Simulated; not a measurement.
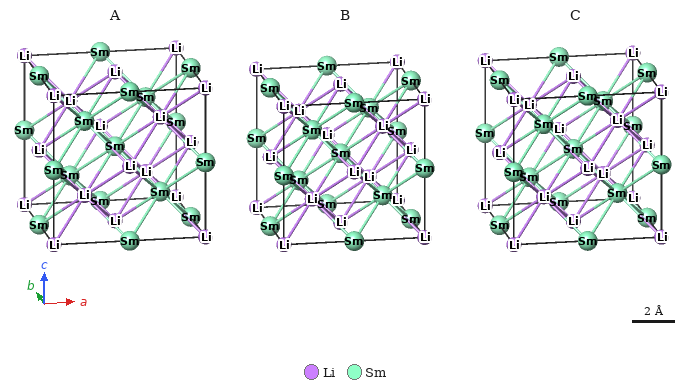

3 geometries from one relaxation of a crystal of LiSm (a generated structure, set up in Fd-3m) (coarse preliminary run), in shuffled order. The picture is a ball-and-stick view of the conventional cell (4 times the calculation's cell), seen slightly off an axis. Lengths and directions refer to the drawn axes.

These are results of an electronic-structure code, DFT PBE, scalar-relativistic, plane waves, PAW; 4f electrons in the core of a trivalent norm-conserving potential, not measurements. Settings: plane-wave cutoff 690 eV; k-point mesh 4 × 4 × 4; occupations gaussian; smearing width 0.1 eV; no spin polarisation; cell and atoms relaxed; force threshold 0.04 eV/Å; at most 70 steps.

Put them in the order of the run, from the start to the converged end.

B, C, A. They are steps 0, 1, 4, at +129 meV per atom, +17.5 meV per atom relative to the last. No atom moves by more than 0.005 Å relative to the cell. The drawn cell changes as follows: a = b = c 6.911 → 7.445 Å (+7.7 %); the volume changes by +25.0 %. Near-neighbour distances that change, for instance: Li–Li 2.993 → 3.224 Å, Li–Sm 2.993 → 3.224 Å, Sm–Sm 2.993 → 3.224 Å. The space group stays Fd-3m (No. 227). The energy falls by 129 meV per atom in 3 accepted moves (4 points after the start). All forces vanish by symmetry, so only the cell relaxes. Pressure: 9.01 GPa at the start and 0.24 GPa at the end. At 1 point the geometry stayed and the basis and grid were re-selected for the new cell (energy shift of 1.8 meV per atom at most each time). The run took 11 s on 1 thread of Arm Neoverse V1, with other jobs on the host, peak memory 0.38 GiB.
